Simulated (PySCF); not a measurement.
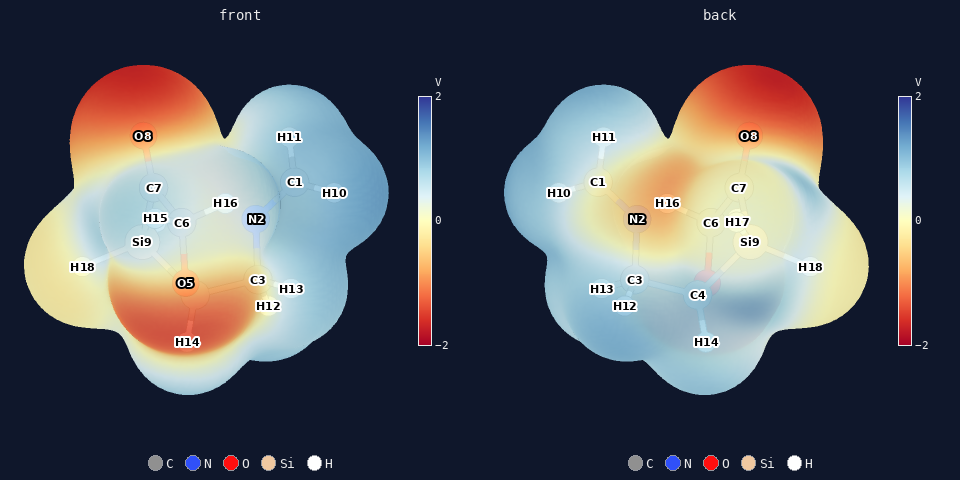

Figure 1: C$_{5}$H$_{9}$NO$_{2}$Si. The molecular electrostatic potential painted on the density surface at 0.002 e/bohr³, seen from the front and from behind; red is negative and blue positive.

Geometry: GFN2-xTB.

All numbers below come from PBE0/pcSseg-1, SCF density, gas phase, non-relativistic in PySCF 2.14.0.

```xyz
18

C     2.0739    0.6121   -0.6421
N     1.2701   -0.2987   -0.3421
C     1.0855   -0.7632    0.9987
C    -0.4269   -0.9135    1.1780
O    -1.0446    0.2802    1.6523
C    -1.1201    1.2963    0.6838
C    -1.3102    0.7352   -0.7160
O    -1.4587    1.4335   -1.6866
Si   -1.1886   -1.1731   -0.5613
H     2.7201    1.1205    0.0799
H     2.1391    0.9253   -1.6734
H     1.5392   -1.7563    1.0617
H     1.5403   -0.1136    1.7603
H    -0.6537   -1.6531    1.9446
H    -1.9677    1.9345    0.9503
H    -0.2151    1.9225    0.6860
H    -0.4385   -1.8923   -1.5697
H    -2.5529   -1.6901   -0.3759
```

> Which sites attract a positive test charge, and which a negative one?

A positive charge is drawn to the negative regions and a negative charge to the positive ones. The most negative region (about −1.7 V) lies over O8, the most positive (about +1.3 V) over H10. O8 is a likely acceptor of a hydrogen bond.

Time and hardware: the PBE0/pcSseg-1 NMR shielding run behind this (18 atoms in its input) took 96 s on one thread of Arm Neoverse N1, with a peak memory of 0.95 GiB. The host was shared, so the time is rough.
